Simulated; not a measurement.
# Sn2PbS3: a trial structure relaxed, part 2 of 3

The task: take a trial cell of Sn2PbS3 to zero force and stress, then test the end with a random kick.

DFT PBE, scalar-relativistic, plane waves, PAW. The steps go on from the part before.

**5. Kicked and relaxed without symmetry**

Atoms are moved at random (σ = 0.1 Å a coordinate) and the cell is strained at random (σ = 1.5 % a component).

The input, input.yaml:

```yaml
crystal:
  lattice:
    - [6.039281494, -0.0629416088, -0.0830111641]
    - [-0.0541788553, 6.0696282868, -0.0365988167]
    - [2.6580767104, -0.012492963, 9.0185266527]
  atoms:
    - { symbol: Sn, position: [0.6558772215, 0.0297883983, 0.6881535779] }
    - { symbol: Sn, position: [0.1244454833, 0.4737106477, 0.6779492585] }
    - { symbol: Sn, position: [0.3203138189, 0.0182198976, 0.3304404514] }
    - { symbol: Sn, position: [0.819208073, 0.4944982463, 0.3502207067] }
    - { symbol: Pb, position: [0.9780511512, 0.0008533936, 0.027581666] }
    - { symbol: Pb, position: [0.4906139477, 0.4611946573, 0.0196954936] }
    - { symbol: S, position: [0.8507618468, 0.055748854, 0.3274718613] }
    - { symbol: S, position: [0.3544911088, 0.4636753157, 0.321682808] }
    - { symbol: S, position: [0.532221824, 0.0283088949, 0.9603188058] }
    - { symbol: S, position: [-0.0035146449, 0.47700858, 0.9936483401] }
    - { symbol: S, position: [0.2085224376, 0.0526110962, 0.6549582185] }
    - { symbol: S, position: [0.6690087321, 0.4443830184, 0.6478778122] }
basis:
  ecutwfc: 420
kpoints:
  mp_grid: { grid: [4, 2, 2] }
hamiltonian:
  xc: pbe
scf:
  occupations: { method: gaussian, width: 0.1 }
  lower_state_search: "off"
output:
  forces: true
  stress: true
  eigenvalues: true
relax:
  adjacent_minimum: "off"
  f_tol: 0.025
  max_steps: 60
  cell: { stress_tol: 0.25 }
```

Launch:

```bash
> dft run input.yaml --threads 4 --pin off --max-ram 8192MiB --backend cpu --events-out ev --progress --plain --runs-dir out
```

What it wrote:

```text
Warning: RAYON_NUM_THREADS=4 ignored (pool sized by the plan → 4); use --threads N
Engine: dft, aarch64-unknown-linux-gnu
Pseudopotentials: kind: paw
Pseudopotential: Sn, paw, valence charge 14, recommended cutoff 420 eV (normal), Sn.paw
Pseudopotential: Pb, paw, valence charge 14, recommended cutoff 420 eV (normal), Pb.paw
Pseudopotential: S, paw, valence charge 6, recommended cutoff 420 eV (normal), S.paw
Functional definition: PBE
  parameter kappa = 0.804
  parameter beta = 0.06672455060314922
  exchange = pbe_x(kappa = kappa, mu = beta*pi^2/3)
  correlation = pbe_c(beta = beta)
Crystal: 12 atoms, lattice volume = 331.897 Å³
Basis set: ecut = 420 eV, 6459 PW (Γ), exchange–correlation on 90×90×128 points (8 copies of the dense FFT grid, shifted against one another)
Bands: 72, of which v1, the nominal top of the filled ones, is band 60 counted from 1 (59 counted from 0)
Symmetry: 1 space group operations
Space group: P1 (ITA 1), of the structure as read, at distance tolerance 6.9e-5 Å
k-points: 12 of 16 (time reversal used)
Non-local potential: Sn, projectors of the file, l = 0: 2, l = 1: 2, l = 2: 2, l = 3: 2
Non-local potential: Pb, projectors of the file, l = 0: 2, l = 1: 2, l = 2: 2, l = 3: 2
Non-local potential: S, projectors of the file, l = 0: 2, l = 1: 2, l = 2: 2
PAW form: soft (Blöchl's): semilocal exchange-correlation on the pseudo side does not see the compensation charge
PAW one-centre angular grid: Sn, 590 points (default); XC on 64 Gauss nodes
PAW one-centre angular grid: Pb, 590 points (default); XC on 64 Gauss nodes
PAW one-centre angular grid: S, 110 points (default); XC on 64 Gauss nodes
Initial density: superposition of atomic densities (neutral atoms: chi_scale 0, normalization atom), corrected by the library's trained network
Initial wavefunctions: pseudopotential atomic-orbital guess
Functional: x = pbe(κ = 0.804, μ = 0.2195149727645171), c = pbe(β = 0.06672455060314922)
SCF iter   1: F=—  HF=-53326.272819 eV  |F-HF|=—  |Δ(HF+E_count)|=         —  Δρ=3.49e-3  dr2=5.35e-2  ethr=1.77e-3  ⟨swp⟩=8.3  Hψ=3802  notcnv=0
preconditioner: auto → Resta (q_TF=auto, 2.303 Å⁻¹)  ε∞=3.1  [insulator: Δε(μ)=0.713 eV  Ē_g=15.234 eV  σ=0.100 eV  W_gap=1.00  n_scr=60 (ndim 8)  ℏωp=22.3 eV  f_vac=0.015  D(μ)=0.00/eV (n_scr^D=0)  ε∞_Penn≈3.1]
SCF iter   2: F=—  HF=-53326.260934 eV  |F-HF|=—  |Δ(HF+E_count)|=   1.19e-2  Δρ=1.79e-3  dr2=1.09e-2  ethr=4.46e-5  ⟨swp⟩=3.0  Hψ=1743  notcnv=0
SCF iter   3: F=—  HF=-53326.260785 eV  |F-HF|=—  |Δ(HF+E_count)|=   1.50e-4  Δρ=5.91e-4  dr2=1.81e-3  ethr=9.07e-6  ⟨swp⟩=2.0  Hψ=989  notcnv=0
SCF iter   4: F=—  HF=-53326.260982 eV  |F-HF|=—  |Δ(HF+E_count)|=   1.97e-4  Δρ=1.67e-4  dr2=1.53e-4  ethr=1.50e-6  ⟨swp⟩=2.0  Hψ=1063  notcnv=0
SCF iter   5: F=—  HF=-53326.261057 eV  |F-HF|=—  |Δ(HF+E_count)|=   7.53e-5  Δρ=6.69e-5  dr2=2.42e-5  ethr=1.27e-7  ⟨swp⟩=2.1  Hψ=1160  notcnv=0
SCF iter   6: F=—  HF=-53326.260986 eV  |F-HF|=—  |Δ(HF+E_count)|=   7.13e-5  Δρ=2.20e-5  dr2=3.48e-6  ethr=2.01e-8  ⟨swp⟩=2.0  Hψ=1116  notcnv=0
SCF iter   7: F=—  HF=-53326.260989 eV  |F-HF|=—  |Δ(HF+E_count)|=   2.94e-6  Δρ=7.81e-6  dr2=3.39e-7  ethr=2.90e-9  ⟨swp⟩=2.0  Hψ=1147  notcnv=0
SCF iter   8: F=-53326.260989 eV  HF=-53326.260989 eV  |F-HF|=3.58e-8  |Δ(HF+E_count)|=   5.25e-7  Δρ=2.65e-6  dr2=3.42e-8  ethr=8.33e-11  ⟨swp⟩=11.2  Hψ=4232  notcnv=0
SCF 1 converged in 8 iterations: F = -53326.260989 eV  dr2 = 3.42e-8
relax step   1: F+E_penalty+E_count = -53326.26098916 eV  Δ(F+E_penalty+E_count) = +0.000e0 eV  max|allowed force component| = 1.379e0 eV/Å  Δτ_max = 0.0000 Å  P = +0.865 GPa  Ω = 331.897 Å³  (8 SCF iters, dr2 threshold 1.00e-7 eV, accepted)
[... from here on, the SCF cycles and remarks between the steps are left out ...]
relax step   2: F+E_penalty+E_count = -53326.98167004 eV  Δ(F+E_penalty+E_count) = -7.207e-1 eV  max|allowed force component| = 2.773e-1 eV/Å  Δτ_max = 0.1948 Å  P = +0.262 GPa  Ω = 337.965 Å³  energy of the carried Pulay correction = -8.082e-4 eV  (7 SCF iters, dr2 threshold 1.20e-6 eV, accepted)
relax step   3: F+E_penalty+E_count = -53327.18041856 eV  Δ(F+E_penalty+E_count) = -1.987e-1 eV  max|allowed force component| = 3.163e-1 eV/Å  Δτ_max = 0.1249 Å  P = +0.184 GPa  Ω = 348.282 Å³  energy of the carried Pulay correction = -2.149e-3 eV  (7 SCF iters, dr2 threshold 1.20e-6 eV, accepted)
relax step   4: F+E_penalty+E_count = -53327.31719900 eV  Δ(F+E_penalty+E_count) = -1.368e-1 eV  max|allowed force component| = 1.774e-1 eV/Å  Δτ_max = 0.1881 Å  P = +0.026 GPa  Ω = 364.030 Å³  energy of the carried Pulay correction = -4.120e-3 eV  (7 SCF iters, dr2 threshold 1.20e-6 eV, accepted)
relax step   5: F+E_penalty+E_count = -53327.34205308 eV  Δ(F+E_penalty+E_count) = -2.485e-2 eV  max|allowed force component| = 4.674e-2 eV/Å  Δτ_max = 0.0867 Å  P = +0.077 GPa  Ω = 378.462 Å³  energy of the carried Pulay correction = -5.850e-3 eV  (7 SCF iters, dr2 threshold 1.20e-6 eV, accepted)
relax step   6: F+E_penalty+E_count = -53327.34928305 eV  Δ(F+E_penalty+E_count) = -7.230e-3 eV  max|allowed force component| = 2.057e-2 eV/Å  Δτ_max = 0.0421 Å  P = -0.046 GPa  Ω = 375.525 Å³  energy of the carried Pulay correction = -5.503e-3 eV  (7 SCF iters, dr2 threshold 1.37e-7 eV, accepted)
relax step   7: F+E_penalty+E_count = -53327.35405537 eV  Δ(F+E_penalty+E_count) = -4.772e-3 eV  max|allowed force component| = 2.747e-2 eV/Å  Δτ_max = 0.0380 Å  P = -0.079 GPa  Ω = 372.298 Å³  energy of the carried Pulay correction = -5.120e-3 eV  (9 SCF iters, accepted)
relax step   8: F+E_penalty+E_count = -53327.37756093 eV  Δ(F+E_penalty+E_count) = -2.351e-2 eV  max|allowed force component| = 1.001e-1 eV/Å  Δτ_max = 0.1343 Å  P = +0.043 GPa  Ω = 361.834 Å³  energy of the carried Pulay correction = -3.851e-3 eV  (8 SCF iters, dr2 threshold 4.71e-8 eV, accepted)
relax step   9: F+E_penalty+E_count = -53327.41849680 eV  Δ(F+E_penalty+E_count) = -4.094e-2 eV  max|allowed force component| = 1.247e-1 eV/Å  Δτ_max = 0.1376 Å  P = -0.334 GPa  Ω = 352.285 Å³  energy of the carried Pulay correction = -2.659e-3 eV  (7 SCF iters, dr2 threshold 6.26e-7 eV, accepted)
relax step  10: F+E_penalty+E_count = -53327.38454381 eV  Δ(F+E_penalty+E_count) = +3.395e-2 eV  max|allowed force component| = 2.758e-1 eV/Å  Δτ_max = 0.1438 Å  P = +1.004 GPa  Ω = 334.584 Å³  energy of the carried Pulay correction = -3.597e-4 eV  (7 SCF iters, dr2 threshold 9.72e-7 eV, rejected (line search))
relax step  11: F+E_penalty+E_count = -53327.43790453 eV  Δ(F+E_penalty+E_count) = -1.941e-2 eV  max|allowed force component| = 8.746e-2 eV/Å  Δτ_max = 0.0937 Å  P = +0.092 GPa  Ω = 345.204 Å³  energy of the carried Pulay correction = -1.754e-3 eV  (9 SCF iters, accepted)
relax step  12: F+E_penalty+E_count = -53327.46119501 eV  Δ(F+E_penalty+E_count) = -2.329e-2 eV  max|allowed force component| = 4.309e-2 eV/Å  Δτ_max = 0.0789 Å  P = +0.056 GPa  Ω = 340.683 Å³  energy of the carried Pulay correction = -1.166e-3 eV  (6 SCF iters, dr2 threshold 5.02e-7 eV, accepted)
relax step  13: F+E_penalty+E_count = -53327.47790364 eV  Δ(F+E_penalty+E_count) = -1.671e-2 eV  max|allowed force component| = 8.650e-2 eV/Å  Δτ_max = 0.1030 Å  P = +0.017 GPa  Ω = 338.084 Å³  energy of the carried Pulay correction = -8.240e-4 eV  (8 SCF iters, dr2 threshold 1.16e-7 eV, accepted)
relax step  14: F+E_penalty+E_count = -53327.49721799 eV  Δ(F+E_penalty+E_count) = -1.931e-2 eV  max|allowed force component| = 1.305e-1 eV/Å  Δτ_max = 0.0955 Å  P = +0.086 GPa  Ω = 335.412 Å³  energy of the carried Pulay correction = -4.700e-4 eV  (7 SCF iters, dr2 threshold 4.68e-7 eV, accepted)
relax step  15: F+E_penalty+E_count = -53327.52912989 eV  Δ(F+E_penalty+E_count) = -3.191e-2 eV  max|allowed force component| = 2.075e-1 eV/Å  Δτ_max = 0.1571 Å  P = +0.101 GPa  Ω = 330.619 Å³  energy of the carried Pulay correction = +1.721e-4 eV  (7 SCF iters, dr2 threshold 1.20e-6 eV, accepted)
relax step  16: F+E_penalty+E_count = -53327.57026323 eV  Δ(F+E_penalty+E_count) = -4.113e-2 eV  max|allowed force component| = 1.956e-1 eV/Å  Δτ_max = 0.0801 Å  P = -0.372 GPa  Ω = 331.404 Å³  energy of the carried Pulay correction = +6.626e-5 eV  (6 SCF iters, dr2 threshold 1.20e-6 eV, accepted)
relax step  17: F+E_penalty+E_count = -53327.61717762 eV  Δ(F+E_penalty+E_count) = -4.691e-2 eV  max|allowed force component| = 9.072e-2 eV/Å  Δτ_max = 0.1050 Å  P = +0.089 GPa  Ω = 323.378 Å³  energy of the carried Pulay correction = +1.160e-3 eV  (6 SCF iters, dr2 threshold 1.20e-6 eV, accepted)
relax step  18: F+E_penalty+E_count = -53327.62843321 eV  Δ(F+E_penalty+E_count) = -1.126e-2 eV  max|allowed force component| = 3.285e-2 eV/Å  Δτ_max = 0.0464 Å  P = -0.017 GPa  Ω = 322.208 Å³  energy of the carried Pulay correction = +1.322e-3 eV  (6 SCF iters, dr2 threshold 5.14e-7 eV, accepted)
relax step  19: F+E_penalty+E_count = -53327.63092362 eV  Δ(F+E_penalty+E_count) = -2.490e-3 eV  max|allowed force component| = 1.089e-2 eV/Å  Δτ_max = 0.0255 Å  P = -0.001 GPa  Ω = 321.201 Å³  energy of the carried Pulay correction = +1.461e-3 eV  (6 SCF iters, dr2 threshold 6.75e-8 eV, accepted)
relax step  20: F+E_penalty+E_count = -53327.65190957 eV  Δ(F+E_penalty+E_count) = -2.099e-2 eV  max|allowed force component| = 1.040e-2 eV/Å  Δτ_max = 0.0000 Å  P = +0.100 GPa  Ω = 321.201 Å³  stress off target by 2.93e-1 GPa  SCF on the basis re-selected at this cell (its energy is not comparable with the rows above)  (5 SCF iters)
relax step  21: F+E_penalty+E_count = -53327.65512608 eV  Δ(F+E_penalty+E_count) = -3.217e-3 eV  max|allowed force component| = 3.497e-2 eV/Å  Δτ_max = 0.0570 Å  P = +0.103 GPa  Ω = 322.679 Å³  energy of the carried Pulay correction = -2.304e-4 eV  (7 SCF iters, dr2 threshold 2.15e-7 eV, accepted)
relax step  22: F+E_penalty+E_count = -53327.65632808 eV  Δ(F+E_penalty+E_count) = -1.202e-3 eV  max|allowed force component| = 5.065e-3 eV/Å  Δτ_max = 0.0123 Å  P = +0.011 GPa  Ω = 322.702 Å³  energy of the carried Pulay correction = -2.298e-4 eV  (6 SCF iters, dr2 threshold 7.64e-8 eV, accepted)
relax step  23: F+E_penalty+E_count = -53327.65657754 eV  Δ(F+E_penalty+E_count) = -2.495e-4 eV  max|allowed force component| = 5.036e-3 eV/Å  Δτ_max = 0.0000 Å  P = +0.011 GPa  Ω = 322.702 Å³  stress off target by 2.66e-2 GPa  SCF on the basis re-selected at this cell (its energy is not comparable with the rows above)  (4 SCF iters)
basis re-selected at this cell: Δ(F+E_penalty+E_count) = -2.495e-4 eV, ΔP = -0.000 GPa vs the last step (what re-selecting the basis moved, of the pressure what is left beyond the Pulay correction that the steps carried, after the strain that the cell walked since its last selection, with what the two solves' SCF thresholds leave and, on support functions, any second-order correction that the steps lacked; it is no measure of the basis error at this ecutwfc). This SCF's stress stands 2.66e-2 GPa from its target on what of the cell is left free (relax.cell.stress_tol is 2.50e-1 GPa) and its largest allowed force component is 5.04e-3 eV/Å (relax.f_tol is 2.50e-2 eV/Å): within both
SCF converged after 4 iterations
Free energy (F): -53327.656578 eV
Harris-Foulkes:  -53327.656578 eV  (|F-HF|=1.16e-10)
Internal energy: -53327.656578 eV  (E = F + TS)
E sigma→0 (E₀):  -53327.656578 eV
Fermi energy:    7.389070 eV
--- Per-component energies (eV) ---
  E_band       = -631.469618
  E_kinetic    = 1950.767356
  E_local      = -7313.971911  (includes V_loc(G=0)·N_el)
  E_nonlocal   = 740.570933
  E_hartree    = 3630.153492
  E_xc         = -2554.653847
  E_vxc        = -1171.970327  (∫ρ·V_xc dr)
  E_paw        = -40944.355866  (= ΣΔE_a)
  E_vpaw       = -2097.173675  (= ΣTr[D̂ρ^β])
  E_aug_tail   = 0.000106  (compensation charges beyond the density's cutoff)
  E_ewald      = -8836.166840
  E_smearing   = -0.000000  (= −TS)
  E_closure    = -0.000000  (closes the sum)
  Σ components = -53327.656578   (vs F -53327.656578, Δ=0.00e0)
--- Forces (eV/Å), atoms counted from 1 ---
  atom   1  Sn    -0.00286195     0.00137211     0.00188823
  atom   2  Sn    -0.00281574     0.00009858     0.00124585
  atom   3  Sn     0.00380650    -0.00210122    -0.00075565
  atom   4  Sn    -0.00008931    -0.00069030    -0.00018743
  atom   5  Pb     0.00015117    -0.00161023    -0.00336468
  atom   6  Pb    -0.00173244     0.00426331    -0.00122386
  atom   7  S     -0.00239748    -0.00451270     0.00138526
  atom   8  S      0.00163141    -0.00108229     0.00256734
  atom   9  S      0.00265393    -0.00167879     0.00170780
  atom  10  S     -0.00245775     0.00286103    -0.00194796
  atom  11  S      0.00415257    -0.00195762    -0.00144228
  atom  12  S     -0.00004111     0.00503553     0.00012105
  max |Σ_I F_I| component: 6.34e-6 eV/Å
--- Stress (GPa, compression-positive) ---
        0.025538       0.000436       0.002824
        0.000437      -0.011701      -0.007922
        0.002824      -0.007922       0.018036
  P = ⅓ Tr σ = 0.0106 GPa (0.106 kbar)
--- Band table (eV; the first three rows and the last of 12) ---
  k-point 0: bands = ["-13.9980", "-13.9962", "-13.9861", "-13.9828", "-13.9794", "-13.9764", "-13.9727", "-13.9675", "-13.9582", "-13.9473", "-13.9385", "-13.9344", "-13.9305", "-13.9279", "-13.9246", "-13.9194", "-13.9178", "-13.9124", "-13.9041", "-13.8973", "-9.5943", "-9.5680", "-9.5379", "-9.5295", "-9.5130", "-9.5064", "-9.4989", "-9.4887", "-9.4802", "-9.4598", "-6.2145", "-5.2526", "-5.1509", "-4.8421", "-4.7165", "-4.5387", "-0.5586", "-0.2276", "0.4012", "0.7573", "0.9046", "1.9681", "2.6996", "2.7668", "2.8839", "3.7722", "3.9041", "3.9670", "4.0147", "4.1119", "4.1942", "4.7194", "4.8515", "5.1294", "5.2020", "5.3403", "5.4128", "5.9072", "6.1307", "6.5720", "9.6260", "9.7619", "10.2233", "10.2798", "10.4003", "10.5557", "10.6440", "11.1790", "11.3069", "11.3666", "11.4302", "11.5191"]
[... 3 lines left out ...]
--- Relaxed structure (21 steps of the walk, 20 accepted, 2 SCFs on fresh bases) ---
  F+E_penalty+E_count = -53327.65657754 eV   max|allowed force component| = 5.036e-3 eV/Å   (the final SCF, on the basis selected at the relaxed cell)
  cell:  # Å, volume = 322.7023 Å³
    - [5.911642254616733, -0.7936636498401103, -0.11815151615933105]
    - [-0.7956346959896798, 6.393194218232438, -0.8945143928084107]
    - [2.5314714504971447, -1.6149368127799582, 8.817539210947166]
  atoms:
    - { symbol: Sn, position: [0.5863542741915597, 0.005399050330735969, 0.6343973438564794] }
    - { symbol: Sn, position: [0.18667061412965064, 0.4878645039048073, 0.7263509725658337] }
    - { symbol: Sn, position: [0.2550479949737693, 0.007420552218673736, 0.30007798746473596] }
    - { symbol: Sn, position: [0.8485763711021603, 0.48783537826858747, 0.3998349509257624] }
    - { symbol: Pb, position: [0.9423680120217856, 0.011011814947687026, -0.04260385692266583] }
    - { symbol: Pb, position: [0.5266784093482162, 0.5016456633206463, 0.06482083443032675] }
    - { symbol: S, position: [0.8353572791077684, 0.06006156809319329, 0.2857497299606874] }
    - { symbol: S, position: [0.4019017420577524, 0.43356733118507285, 0.3627356940570454] }
    - { symbol: S, position: [0.4735833617160012, 0.05247193468432662, 0.9429893591239599] }
    - { symbol: S, position: [0.05333554596764112, 0.45646127042300133, 1.0196646307345767] }
    - { symbol: S, position: [0.1602682887006975, 0.059550653176865975, 0.615736735922137] }
    - { symbol: S, position: [0.7298591066829943, 0.43671127944640253, 0.6902446178811228] }
```

Run time: 4.7 min. Hardware: 4 threads of Arm Neoverse N1, shared host; peak memory 0.94 GiB.

Step by step:

| step | E - E(step 1) (eV/cell) | largest force component (eV/Å) | pressure (GPa) | volume (Å³) |
| --- | --- | --- | --- | --- |
| 1 | 0.0000 | 1.3792 | 0.86 | 331.90 |
| 2 | -0.7207 | 0.2773 | 0.26 | 337.96 |
| 3 | -0.9194 | 0.3163 | 0.18 | 348.28 |
| 4 | -1.0562 | 0.1774 | 0.03 | 364.03 |
| 5 | -1.0811 | 0.0467 | 0.08 | 378.46 |
| 6 | -1.0883 | 0.0206 | -0.05 | 375.52 |
| 7 | -1.0931 | 0.0275 | -0.08 | 372.30 |
| 8 | -1.1166 | 0.1001 | 0.04 | 361.83 |
| 9 | -1.1575 | 0.1247 | -0.33 | 352.29 |
| 10 | -1.1236 | 0.2758 | 1.00 | 334.58 |
| 11 | -1.1769 | 0.0875 | 0.09 | 345.20 |
| 12 | -1.2002 | 0.0431 | 0.06 | 340.68 |
| 13 | -1.2169 | 0.0865 | 0.02 | 338.08 |
| 14 | -1.2362 | 0.1305 | 0.09 | 335.41 |
| 15 | -1.2681 | 0.2075 | 0.10 | 330.62 |
| 16 | -1.3093 | 0.1956 | -0.37 | 331.40 |
| 17 | -1.3562 | 0.0907 | 0.09 | 323.38 |
| 18 | -1.3674 | 0.0329 | -0.02 | 322.21 |
| 19 | -1.3699 | 0.0109 | 0.00 | 321.20 |
| 20 | -1.3909 | 0.0104 | 0.10 | 321.20 |
| 21 | -1.3941 | 0.0350 | 0.10 | 322.68 |
| 22 | -1.3953 | 0.0051 | 0.01 | 322.70 |
| 23 | -1.3956 | 0.0050 | 0.01 | 322.70 |

Step 1 is the start. Steps 20, 23 each repeat the geometry before them on a plane-wave basis chosen anew, so the energy can jump there without any move. Step 10 was tried and not accepted.

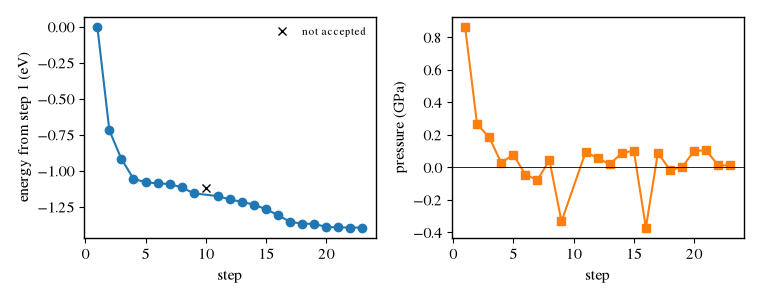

Energy and pressure along the relaxation.

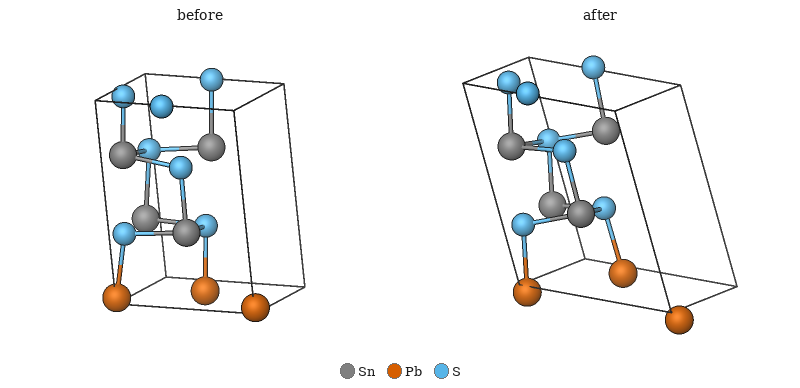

Before and after, at one scale.

|  | before | after | change |
| --- | --- | --- | --- |
| a (Å) | 6.040 | 5.966 | -1.2 % |
| b (Å) | 6.070 | 6.504 | +7.2 % |
| c (Å) | 9.402 | 9.315 | -0.9 % |
| α (°) | 90.55 | 109.50 | +20.9 % |
| β (°) | 74.37 | 74.12 | -0.3 % |
| γ (°) | 91.10 | 104.43 | +14.6 % |
| volume (Å³/atom) | 27.66 | 26.89 | -2.8 % |
| shortest distance (Å) | 2.465 | 2.604 | +5.6 % |
| space group (0.01 Å) | P1 | P1 | same |

Against the unmoved cell on the same mesh the energy changed by -68.2 meV/atom and the volume by -0.8 %. At a tolerance of 0.1 Å, which suits this loose relaxation, its space group is P1. The end is relaxed again on a finer mesh, to see whether the gain is real.

**6. The kicked end on a coarse mesh**

The end of the kicked run is made exact in the group found at a tolerance of 0.05 Å and reduced to its primitive cell.

The input, input.yaml:

```yaml
crystal:
  lattice:
    - [5.9658508125, 0.0, 0.0]
    - [1.6212046894, 6.2990331191, 0.0]
    - [2.5486833462, 2.5550285653, 8.5872817924]
  atoms:
    - { symbol: Sn, position: [0.4136457258, 0.0053990503, 0.3656026561] }
    - { symbol: Sn, position: [0.8133293859, 0.4878645039, 0.2736490274] }
    - { symbol: Sn, position: [0.744952005, 0.0074205522, 0.6999220125] }
    - { symbol: Sn, position: [0.1514236289, 0.4878353783, 0.6001650491] }
    - { symbol: Pb, position: [0.057631988, 0.0110118149, 0.0426038569] }
    - { symbol: Pb, position: [0.4733215907, 0.5016456633, 0.9351791656] }
    - { symbol: S, position: [0.1646427209, 0.0600615681, 0.71425027] }
    - { symbol: S, position: [0.5980982579, 0.4335673312, 0.6372643059] }
    - { symbol: S, position: [0.5264166383, 0.0524719347, 0.0570106409] }
    - { symbol: S, position: [0.946664454, 0.4564612704, 0.9803353693] }
    - { symbol: S, position: [0.8397317113, 0.0595506532, 0.3842632641] }
    - { symbol: S, position: [0.2701408933, 0.4367112794, 0.3097553821] }
basis:
  ecutwfc: 420
kpoints:
  mp_grid: { grid: [4, 4, 2] }
hamiltonian:
  xc: pbe
scf:
  occupations: { method: gaussian, width: 0.1 }
  lower_state_search: "off"
output:
  forces: true
  stress: true
  eigenvalues: true
```

Launch:

```bash
> dft run input.yaml --threads 4 --pin off --max-ram 8192MiB --backend cpu --events-out ev --progress --plain --runs-dir out
```

What it wrote (excerpt; [...] marks lines left out):

```text
[...]
SCF converged after 7 iterations
Free energy (F): -53327.671511 eV
[...]
E sigma→0 (E₀):  -53327.671511 eV
Fermi energy:    7.388562 eV
[...]
--- Forces (eV/Å), atoms counted from 1 ---
  atom   1  Sn    -0.00797400     0.00664513    -0.00489469
  atom   2  Sn     0.00180475    -0.00768647     0.01573518
  atom   3  Sn    -0.01943192     0.00468860     0.00161178
[...]
  atom   5  Pb    -0.00576884    -0.00627556    -0.00553184
  atom   6  Pb    -0.00380194    -0.00149056     0.00554223
  atom   7  S      0.01027274    -0.02218058     0.00061872
  atom   8  S      0.00528491     0.00774140     0.00243174
[...]
--- Stress (GPa, compression-positive) ---
        0.012884      -0.143990       0.026276
       -0.143990      -0.218690      -0.131445
        0.026276      -0.131445       0.119214
  P = ⅓ Tr σ = -0.0289 GPa (-0.289 kbar)
--- Band table (eV; the first three rows and the last of 20) ---
[...]
```

Run time: 18 s. Hardware: 4 threads of Arm Neoverse N1, shared host; peak memory 0.95 GiB.

From the probe: pressure 0.0 GPa, largest force 0.04 eV/Å, gap on this mesh 1.09 eV. The relaxation goes to the converged mesh at once.

[end of part 2 of 3]
